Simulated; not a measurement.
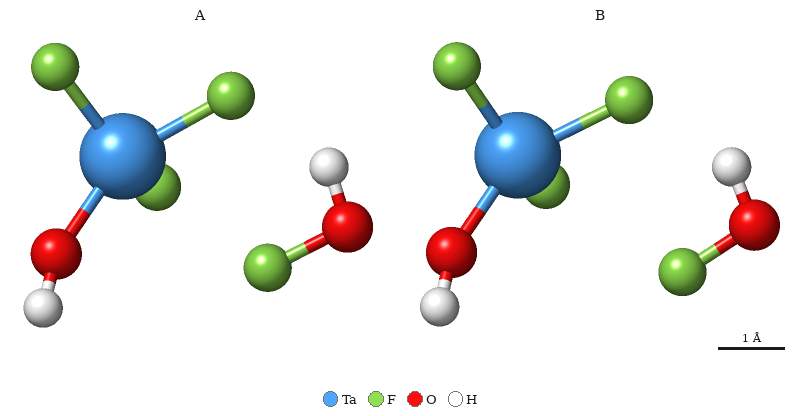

Two geometries of TaH2O2F4 (multiplicity 2), drawn at one scale. One is the start of a relaxation, the other its converged end. The picture is a ball-and-stick view, seen face on.

These are results of an electronic-structure code, UHF/def2-SVP, not measurements. (collinear spin; force threshold 0.03 eV/Å; at most 50 steps)

### Which geometry has the lower energy?

Structure A is the relaxed one. The run was meant to prepare an end point of a later path (reaction) calculation, from a guessed geometry; whether the relaxed structure still is that end point isn't judged here. An F atom moves most after the best rigid fit: 0.25 Å. Largest moves by element: F 0.25 Å, O 0.13 Å, Ta 0.09 Å, H 0.07 Å. Near-neighbour distances that change, for instance: F–Ta 3.129 → 2.820 Å, F–O 1.319 → 1.377 Å, F–Ta 1.920 → 1.926 Å. Bond angles that change, for instance: F–Ta–F 138.0° → 135.7°. The energy falls by 1.81 kcal/mol in 7 accepted moves (9 points after the start). Largest force component: 2.1 eV/Å at the start, 0.011 eV/Å at the end. The line search rejected the trial steps at points 2, 6 of the run, counted from 0. The run took 28 s on 4 threads of Arm Neoverse V1 (shared host), peak memory 0.4 GiB.

Limits of the set-up: Hartree-Fock leaves out electron correlation.
